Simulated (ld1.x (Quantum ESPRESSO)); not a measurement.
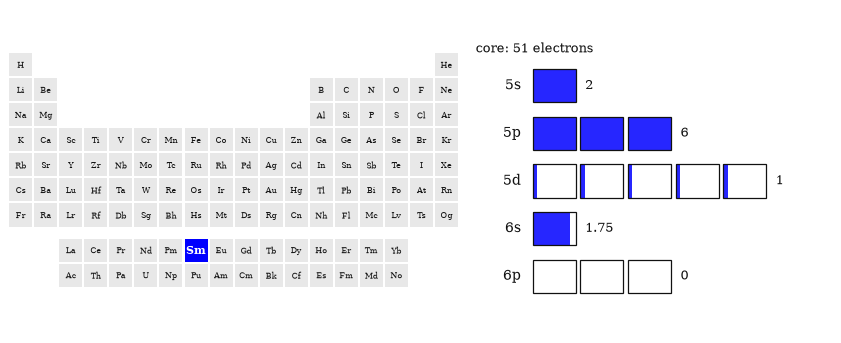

Left, the place of samarium in the periodic table; right, the valence shells of the reference configuration: a box for each of the 2l + 1 orbitals, shaded by the share of the shell that is filled, with the electron count at the right.

**Pseudopotential generation: Sm (part 1 of 2)**

Samarium (Sm, Z = 62), core [Kr] 4d10 4f5, reference valence 5s2 5p6 5d1 6s1.75 6p0 (an ion of charge +0.25), valence charge 11. Computed at this level: TM semilocal potential, Wu–Cohen, scalar-relativistic, made with ld1.x (Quantum ESPRESSO) 7.5.

### Input file
```
 &input
   title='Sm', zed=62., rel=1, dft='WC', iswitch=3,
   config='[Xe] 4f5 5d1 6s1.75 6p0',
   nld=3, rlderiv=2.60, eminld=-6.0, emaxld=5.0, deld=0.02
 /
 &inputp
   pseudotype=1, tm=.true., lloc=2,
   nlcc=.true., rcore=1.26,
   file_pseudopw='Sm.pp', file_wfcaegen='ae.wfc', file_wfcncgen='nc.wfc'
 /
3
5S  1  0   2.00   0.00  1.65  1.65  0.0
5P  2  1   6.00   0.00  1.60  1.60  0.0
5D  3  2   1.00   0.00  2.40  2.40  0.0
 &test
   configts(1)='5s2 5p6 5d1 6s1.75 6p0'
 /
```

### Input of the test run
```
 &input
   title='Sm', zed=62., rel=1, dft='WC', iswitch=2,
   config='[Xe] 4f5 5d1 6s1.75 6p0'
 /
 &test
   file_pseudo='Sm.pp', nconf=8,
   configts(1)='5s2 5p6 5d1 6s1.75 6p0',
   configts(2)='5s2 5p6 5d1 6s2 6p0',
   configts(3)='5s2 5p6 5d1 6s1 6p0',
   configts(4)='5s2 5p6 5d1 6s0 6p0',
   configts(5)='5s2 5p6 5d1 6s1.5 6p0',
   configts(6)='5s2 5p6 5d2 6s1 6p0',
   configts(7)='5s2 5p6 5d0 6s0 6p0',
   configts(8)='5s2 5p6 5d1 6s0 6p1'
 /
```

Run as:
```bash
ld1.x < Sm.in > Sm.out
```

### Log
```
     Program LD1 v.7.5
     --------------------------- All-electron run ----------------------------

     Sm
     scalar relativistic calculation

     atomic number is 62.00
     dft =WC   lsd =0 sic =0 latt =0  beta=0.20 tr2=1.0E-14
     Exchange-correlation= WC
                           (   1   4  11   4   0   0   0)
     mesh =1259 r(mesh) =  99.27220 a.u. xmin = -7.00 dx = 0.01250
     1 Ry =  13.60569312 eV, c = 137.03599908

     n l     nl                  e(Ry)          e(Ha)          e(eV)
     1 0     1S 1( 2.00)     -3431.1302     -1715.5651    -46682.9051
     2 0     2S 1( 2.00)      -561.1758      -280.5879     -7635.1862
     2 1     2P 1( 6.00)      -500.6999      -250.3500     -6812.3695
     3 0     3S 1( 2.00)      -123.4663       -61.7332     -1679.8451
     3 1     3P 1( 6.00)      -104.5619       -52.2810     -1422.6373
     4 0     4S 1( 2.00)       -25.0164       -12.5082      -340.3657
     4 1     4P 1( 6.00)       -18.7923        -9.3961      -255.6820
     3 2     3D 1(10.00)       -78.9466       -39.4733     -1074.1228
     5 0     5S 1( 2.00)        -3.5405        -1.7703       -48.1710
     5 1     5P 1( 6.00)        -2.0164        -1.0082       -27.4345
     4 2     4D 1(10.00)       -10.0561        -5.0281      -136.8204
     4 3     4F 1( 5.00)        -0.6928        -0.3464        -9.4264
     5 2     5D 1( 1.00)        -0.3025        -0.1512        -4.1153
     6 0     6S 1( 1.75)        -0.3842        -0.1921        -5.2280
     6 1     6P 1( 0.00)        -0.1705        -0.0853        -2.3203

     final scf error:  9.7E-15 reached in  35 iterations

     Etot =  -20852.271448 Ry,  -10426.135724 Ha, -283709.606235 eV

     Ekin =   22291.240102 Ry,   11145.620051 Ha,  303287.772165 eV
     Encl =  -50733.840600 Ry,  -25366.920300 Ha, -690269.066148 eV
     Eh   =    8058.211172 Ry,    4029.105586 Ha,  109637.548327 eV
     Exc  =    -467.882123 Ry,    -233.941061 Ha,   -6365.860578 eV

     normalization and overlap integrals

     s(1S/1S) =  1.000000  <r> =   0.0227  <r2> =    0.0007  r(max) =   0.0144
     s(2S/2S) =  1.000000  <r> =   0.0970  <r2> =    0.0111  r(max) =   0.0819
     s(2P/2P) =  1.000000  <r> =   0.0855  <r2> =    0.0089  r(max) =   0.0662
     s(3S/3S) =  1.000000  <r> =   0.2550  <r2> =    0.0743  r(max) =   0.2341
     s(3P/3P) =  1.000000  <r> =   0.2534  <r2> =    0.0744  r(max) =   0.2283
     s(4S/4S) =  1.000000  <r> =   0.5784  <r2> =    0.3775  r(max) =   0.5408
     s(4P/4P) =  1.000000  <r> =   0.6120  <r2> =    0.4259  r(max) =   0.5615
     s(3D/3D) =  1.000000  <r> =   0.2310  <r2> =    0.0628  r(max) =   0.1869
     s(5S/5S) =  1.000000  <r> =   1.3867  <r2> =    2.1624  r(max) =   1.2497
     s(5P/5P) =  1.000000  <r> =   1.6186  <r2> =    2.9755  r(max) =   1.4160
     s(4D/4D) =  1.000000  <r> =   0.6676  <r2> =    0.5169  r(max) =   0.5830
     s(4F/4F) =  1.000000  <r> =   0.9244  <r2> =    1.1259  r(max) =   0.6052
     s(5D/5D) =  1.000000  <r> =   2.7758  <r2> =    9.3482  r(max) =   2.0095
     s(6S/6S) =  1.000000  <r> =   3.9711  <r2> =   17.8163  r(max) =   3.4396
     s(6P/6P) =  1.000000  <r> =   5.3276  <r2> =   32.4343  r(max) =   4.4721

     ------------------------ End of All-electron run ------------------------

     --------------------- Generating NC pseudopotential ---------------------

      Generating local pot.: lloc=2, matching radius rcloc =   2.4000

      Computing core charge for nlcc:

       r > 1.27 : true rho core
       r < 1.27 : rho core = a sin(br)/r    a=   6.95  b=   2.12

      Integrated core pseudo-charge :   7.35

      Wfc   5S  rcut= 1.645  Using Troullier-Martins method

      Wfc   5P  rcut= 1.605  Using Troullier-Martins method

     ------------------- End of pseudopotential generation -------------------

     --------------------------- All-electron run ----------------------------

     Sm
     scalar relativistic calculation

     atomic number is 62.00
     dft =WC   lsd =0 sic =0 latt =0  beta=0.20 tr2=1.0E-14
     Exchange-correlation= WC
                           (   1   4  11   4   0   0   0)
     mesh =1259 r(mesh) =  99.27220 a.u. xmin = -7.00 dx = 0.01250
     1 Ry =  13.60569312 eV, c = 137.03599908

     n l     nl                  e(Ry)          e(Ha)          e(eV)
     1 0     1S 1( 2.00)     -3431.1302     -1715.5651    -46682.9051
     2 0     2S 1( 2.00)      -561.1758      -280.5879     -7635.1862
     2 1     2P 1( 6.00)      -500.6999      -250.3500     -6812.3695
     3 0     3S 1( 2.00)      -123.4663       -61.7332     -1679.8451
     3 1     3P 1( 6.00)      -104.5619       -52.2810     -1422.6373
     4 0     4S 1( 2.00)       -25.0164       -12.5082      -340.3657
     4 1     4P 1( 6.00)       -18.7923        -9.3961      -255.6820
     3 2     3D 1(10.00)       -78.9466       -39.4733     -1074.1228
     5 0     5S 1( 2.00)        -3.5405        -1.7703       -48.1710
     5 1     5P 1( 6.00)        -2.0164        -1.0082       -27.4345
     4 2     4D 1(10.00)       -10.0561        -5.0281      -136.8204
     4 3     4F 1( 5.00)        -0.6928        -0.3464        -9.4264
     5 2     5D 1( 1.00)        -0.3025        -0.1512        -4.1153
     6 0     6S 1( 1.75)        -0.3842        -0.1921        -5.2280
     6 1     6P 1( 0.00)        -0.1705        -0.0853        -2.3203

     final scf error:  9.7E-15 reached in  35 iterations

     Etot =  -20852.271448 Ry,  -10426.135724 Ha, -283709.606235 eV

     Ekin =   22291.240102 Ry,   11145.620051 Ha,  303287.772165 eV
     Encl =  -50733.840600 Ry,  -25366.920300 Ha, -690269.066148 eV
     Eh   =    8058.211172 Ry,    4029.105586 Ha,  109637.548327 eV
     Exc  =    -467.882123 Ry,    -233.941061 Ha,   -6365.860578 eV

     normalization and overlap integrals

     s(1S/1S) =  1.000000  <r> =   0.0227  <r2> =    0.0007  r(max) =   0.0144
     s(2S/2S) =  1.000000  <r> =   0.0970  <r2> =    0.0111  r(max) =   0.0819
     s(2P/2P) =  1.000000  <r> =   0.0855  <r2> =    0.0089  r(max) =   0.0662
     s(3S/3S) =  1.000000  <r> =   0.2550  <r2> =    0.0743  r(max) =   0.2341
     s(3P/3P) =  1.000000  <r> =   0.2534  <r2> =    0.0744  r(max) =   0.2283
     s(4S/4S) =  1.000000  <r> =   0.5784  <r2> =    0.3775  r(max) =   0.5408
     s(4P/4P) =  1.000000  <r> =   0.6120  <r2> =    0.4259  r(max) =   0.5615
     s(3D/3D) =  1.000000  <r> =   0.2310  <r2> =    0.0628  r(max) =   0.1869
     s(5S/5S) =  1.000000  <r> =   1.3867  <r2> =    2.1624  r(max) =   1.2497
     s(5P/5P) =  1.000000  <r> =   1.6186  <r2> =    2.9755  r(max) =   1.4160
     s(4D/4D) =  1.000000  <r> =   0.6676  <r2> =    0.5169  r(max) =   0.5830
     s(4F/4F) =  1.000000  <r> =   0.9244  <r2> =    1.1259  r(max) =   0.6052
     s(5D/5D) =  1.000000  <r> =   2.7758  <r2> =    9.3482  r(max) =   2.0095
     s(6S/6S) =  1.000000  <r> =   3.9711  <r2> =   17.8163  r(max) =   3.4396
     s(6P/6P) =  1.000000  <r> =   5.3276  <r2> =   32.4343  r(max) =   4.4721

     ------------------------ End of All-electron run ------------------------

     Computing logarithmic derivative in   2.59642

       Warning: n=3, l=1 expected 1 nodes, found 0
       Setting wfc to zero for this iteration
       (This warning will only be printed once per wavefunction)

     Computing logarithmic derivative in   2.59642
     Computing the partial wave expansion
     R is outside the sphere for l=    0 j= 0.00
     R is outside the sphere for l=    1 j= 0.00
       no projector for channel:   2

     ---------------------- Testing the pseudopotential ----------------------

     Sm
     scalar relativistic calculation

     atomic number is 62.00   valence charge is 11.00
     dft =WC   lsd =0 sic =0 latt =0  beta=0.20 tr2=1.0E-14
     mesh =1259 r(mesh) =  99.27220 xmin = -7.00 dx = 0.01250

     n l     nl             e AE (Ry)        e PS (Ry)    De AE-PS (Ry)
     1 0     5S   1( 2.00)       -3.54050       -3.54052        0.00002
     2 1     5P   1( 6.00)       -2.01640       -2.01642        0.00002
     3 2     5D   1( 1.00)       -0.30247       -0.30247       -0.00000
     2 0     6S   1( 1.75)       -0.38425       -0.39331        0.00906  !
     3 1     6P   1( 0.00)       -0.17054       -0.17054        0.00000

     eps = 3.6E-15  iter = 12

     Etot =  -20852.271448 Ry,  -10426.135724 Ha, -283709.606235 eV
     Etotps =   -79.092694 Ry,     -39.546347 Ha,   -1076.110927 eV

     Ekin =      18.903504 Ry,       9.451752 Ha,     257.195274 eV
     Encl =    -130.670069 Ry,     -65.335034 Ha,   -1777.856857 eV
     Ehrt =      53.235463 Ry,      26.617732 Ha,     724.305378 eV
     Ecxc =     -18.979188 Ry,      -9.489594 Ha,    -258.225014 eV
     (Ecc =      -7.457014 Ry,      -3.728507 Ha,    -101.457839 eV)
     Epseu=      -1.582404 Ry,      -0.791202 Ha,     -21.529707 eV

     ---------------------- End of pseudopotential test ----------------------
```

### Output of the test run (extracts)
```
     ---------------------- Testing the pseudopotential ----------------------

     Sm
     scalar relativistic calculation

     atomic number is 62.00   valence charge is 11.00
     dft =WC   lsd =0 sic =0 latt =0  beta=0.20 tr2=1.0E-14
     mesh =1259 r(mesh) =  99.27220 xmin = -7.00 dx = 0.01250

     n l     nl             e AE (Ry)        e PS (Ry)    De AE-PS (Ry)
     1 0     5S   1( 2.00)       -3.54050       -3.54052        0.00002
     2 1     5P   1( 6.00)       -2.01640       -2.01642        0.00002
     3 2     5D   1( 1.00)       -0.30247       -0.30247       -0.00000
     2 0     6S   1( 1.75)       -0.38425       -0.39331        0.00906  !
     3 1     6P   1( 0.00)       -0.17054       -0.17054        0.00000

     eps = 3.0E-15  iter = 12

     Etot =  -20852.271448 Ry,  -10426.135724 Ha, -283709.606235 eV
     Etotps =   -79.092694 Ry,     -39.546347 Ha,   -1076.110928 eV

     Ekin =      18.903504 Ry,       9.451752 Ha,     257.195278 eV
     Encl =    -130.670070 Ry,     -65.335035 Ha,   -1777.856868 eV
     Ehrt =      53.235464 Ry,      26.617732 Ha,     724.305386 eV
     Ecxc =     -18.979189 Ry,      -9.489594 Ha,    -258.225015 eV
     (Ecc =      -7.457014 Ry,      -3.728507 Ha,    -101.457839 eV)
     Epseu=      -1.582404 Ry,      -0.791202 Ha,     -21.529708 eV

     ---------------------- End of pseudopotential test ----------------------

     ---------------------- Testing the pseudopotential ----------------------

     Sm
     scalar relativistic calculation

     atomic number is 62.00   valence charge is 11.00
     dft =WC   lsd =0 sic =0 latt =0  beta=0.20 tr2=1.0E-14
     mesh =1259 r(mesh) =  99.27220 xmin = -7.00 dx = 0.01250

     n l     nl             e AE (Ry)        e PS (Ry)    De AE-PS (Ry)
     1 0     5S   1( 2.00)       -3.43395       -3.42962       -0.00433
     2 1     5P   1( 6.00)       -1.90986       -1.90592       -0.00394
     3 2     5D   1( 1.00)       -0.20275       -0.19872       -0.00403
     2 0     6S   1( 2.00)       -0.29590       -0.29917        0.00327
     3 1     6P   1( 0.00)       -0.09592       -0.09592        0.00000

     eps = 8.0E-16  iter = 15

     Etot =  -20852.356378 Ry,  -10426.178189 Ha, -283710.761765 eV
     Etotps =   -79.179168 Ry,     -39.589584 Ha,   -1077.287461 eV
     dEtot_ae =      -0.084930 Ry
     dEtot_ps =      -0.086474 Ry,   Delta E=       0.001544 Ry

     Ekin =      18.930177 Ry,       9.465089 Ha,     257.558181 eV
     Encl =    -131.873962 Ry,     -65.936981 Ha,   -1794.236655 eV
     Ehrt =      54.415378 Ry,      27.207689 Ha,     740.358935 eV
     Ecxc =     -19.068144 Ry,      -9.534072 Ha,    -259.435312 eV
     (Ecc =      -7.457014 Ry,      -3.728507 Ha,    -101.457839 eV)
     Epseu=      -1.582618 Ry,      -0.791309 Ha,     -21.532612 eV

     ---------------------- End of pseudopotential test ----------------------

     ---------------------- Testing the pseudopotential ----------------------

     Sm
     scalar relativistic calculation

     atomic number is 62.00   valence charge is 11.00
     dft =WC   lsd =0 sic =0 latt =0  beta=0.20 tr2=1.0E-14
     mesh =1259 r(mesh) =  99.27220 xmin = -7.00 dx = 0.01250

     n l     nl             e AE (Ry)        e PS (Ry)    De AE-PS (Ry)
     1 0     5S   1( 2.00)       -3.89224       -3.90803        0.01579  !
     2 1     5P   1( 6.00)       -2.36745       -2.38160        0.01415  !
     3 2     5D   1( 1.00)       -0.62699       -0.64260        0.01560  !
     2 0     6S   1( 1.00)       -0.66252       -0.69735        0.03484  !
     3 1     6P   1( 0.00)       -0.41008       -0.12302       -0.28705  !

     eps = 4.6E-15  iter = 12

     Etot =  -20851.879917 Ry,  -10425.939958 Ha, -283704.279186 eV
     Etotps =   -78.685518 Ry,     -39.342759 Ha,   -1070.571013 eV
     dEtot_ae =       0.391531 Ry
     dEtot_ps =       0.407176 Ry,   Delta E=      -0.015645 Ry

     Ekin =      18.744889 Ry,       9.372445 Ha,     255.037209 eV
     Encl =    -126.672781 Ry,     -63.336391 Ha,   -1723.470987 eV
     Ehrt =      49.506987 Ry,      24.753493 Ha,     673.576872 eV
     Ecxc =     -18.682842 Ry,      -9.341421 Ha,    -254.193012 eV
     (Ecc =      -7.457014 Ry,      -3.728507 Ha,    -101.457839 eV)
     Epseu=      -1.581771 Ry,      -0.790886 Ha,     -21.521096 eV

     ---------------------- End of pseudopotential test ----------------------

     ---------------------- Testing the pseudopotential ----------------------

     Sm
     scalar relativistic calculation

     atomic number is 62.00   valence charge is 11.00
     dft =WC   lsd =0 sic =0 latt =0  beta=0.20 tr2=1.0E-14
     mesh =1259 r(mesh) =  99.27220 xmin = -7.00 dx = 0.01250

     n l     nl             e AE (Ry)        e PS (Ry)    De AE-PS (Ry)
     1 0     5S   1( 2.00)       -4.42586       -4.46372        0.03786  !
     2 1     5P   1( 6.00)       -2.89731       -2.93140        0.03409  !
     3 2     5D   1( 1.00)       -1.10920       -1.14889        0.03968  !
     2 0     6S   1( 0.00)       -1.06191       -1.13876        0.07685  !
     3 1     6P   1( 0.00)       -0.76158       -0.22847       -0.53311  !

     eps = 2.3E-15  iter = 18

     Etot =  -20851.023198 Ry,  -10425.511599 Ha, -283692.622935 eV
     Etotps =   -77.770050 Ry,     -38.885025 Ha,   -1058.115436 eV
     dEtot_ae =       1.248249 Ry
     dEtot_ps =       1.322644 Ry,   Delta E=      -0.074395 Ry

     Ekin =      18.351846 Ry,       9.175923 Ha,     249.689580 eV
     Encl =    -120.611366 Ry,     -60.305683 Ha,   -1641.001235 eV
     Ehrt =      44.316061 Ry,      22.158030 Ha,     602.950720 eV
     Ecxc =     -18.245892 Ry,      -9.122946 Ha,    -248.248002 eV
     (Ecc =      -7.457014 Ry,      -3.728507 Ha,    -101.457839 eV)
     Epseu=      -1.580699 Ry,      -0.790349 Ha,     -21.506499 eV

     ---------------------- End of pseudopotential test ----------------------

     ---------------------- Testing the pseudopotential ----------------------

     Sm
     scalar relativistic calculation

     atomic number is 62.00   valence charge is 11.00
     dft =WC   lsd =0 sic =0 latt =0  beta=0.20 tr2=1.0E-14
     mesh =1259 r(mesh) =  99.27220 xmin = -7.00 dx = 0.01250

     n l     nl             e AE (Ry)        e PS (Ry)    De AE-PS (Ry)
     1 0     5S   1( 2.00)       -3.65273       -3.65758        0.00485
     2 1     5P   1( 6.00)       -2.12851       -2.13289        0.00438
     3 2     5D   1( 1.00)       -0.40677       -0.41135        0.00459
     2 0     6S   1( 1.50)       -0.47527       -0.49135        0.01607  !
     3 1     6P   1( 0.00)       -0.24834       -0.24834        0.00000

     eps = 1.6E-15  iter = 12

     Etot =  -20852.164086 Ry,  -10426.082043 Ha, -283708.145502 eV
     Etotps =   -78.982186 Ry,     -39.491093 Ha,   -1074.607381 eV
     dEtot_ae =       0.107362 Ry
     dEtot_ps =       0.110509 Ry,   Delta E=      -0.003147 Ry

     Ekin =      18.863702 Ry,       9.431851 Ha,     256.653744 eV
     Encl =    -129.398025 Ry,     -64.699012 Ha,   -1760.549817 eV
     Ehrt =      52.019108 Ry,      26.009554 Ha,     707.756014 eV
     Ecxc =     -18.884773 Ry,      -9.442386 Ha,    -256.940424 eV
     (Ecc =      -7.457014 Ry,      -3.728507 Ha,    -101.457839 eV)
     Epseu=      -1.582198 Ry,      -0.791099 Ha,     -21.526898 eV

     ---------------------- End of pseudopotential test ----------------------

     ---------------------- Testing the pseudopotential ----------------------

     Sm
     scalar relativistic calculation

     atomic number is 62.00   valence charge is 11.00
     dft =WC   lsd =0 sic =0 latt =0  beta=0.20 tr2=1.0E-14
     mesh =1259 r(mesh) =  99.27220 xmin = -7.00 dx = 0.01250

     n l     nl             e AE (Ry)        e PS (Ry)    De AE-PS (Ry)
     1 0     5S   1( 2.00)       -3.32153       -3.32309        0.00157
     2 1     5P   1( 6.00)       -1.80528       -1.80630        0.00102
     3 2     5D   1( 2.00)       -0.13808       -0.13984        0.00176
     2 0     6S   1( 1.00)       -0.25812       -0.26852        0.01039  !
     3 1     6P   1( 0.00)       -0.07695       -0.07695        0.00000

     eps = 3.6E-16  iter = 19

     Etot =  -20852.248966 Ry,  -10426.124483 Ha, -283709.300358 eV
     Etotps =   -79.063669 Ry,     -39.531835 Ha,   -1075.716018 eV
     dEtot_ae =       0.022482 Ry
     dEtot_ps =       0.029025 Ry,   Delta E=      -0.006544 Ry

     Ekin =      19.467194 Ry,       9.733597 Ha,     264.864665 eV
     Encl =    -133.182198 Ry,     -66.591099 Ha,   -1812.036113 eV
     Ehrt =      55.414861 Ry,      27.707431 Ha,     753.957595 eV
     Ecxc =     -19.190860 Ry,      -9.595430 Ha,    -261.104953 eV
     (Ecc =      -7.457014 Ry,      -3.728507 Ha,    -101.457839 eV)
     Epseu=      -1.572666 Ry,      -0.786333 Ha,     -21.397211 eV

     ---------------------- End of pseudopotential test ----------------------
```

(Continued in part 2.) Outcome of the run: generated; ld1.x warns of wrong node counts.

Timing: the calculation behind this needed 1.7 s on one thread (processor not recorded).
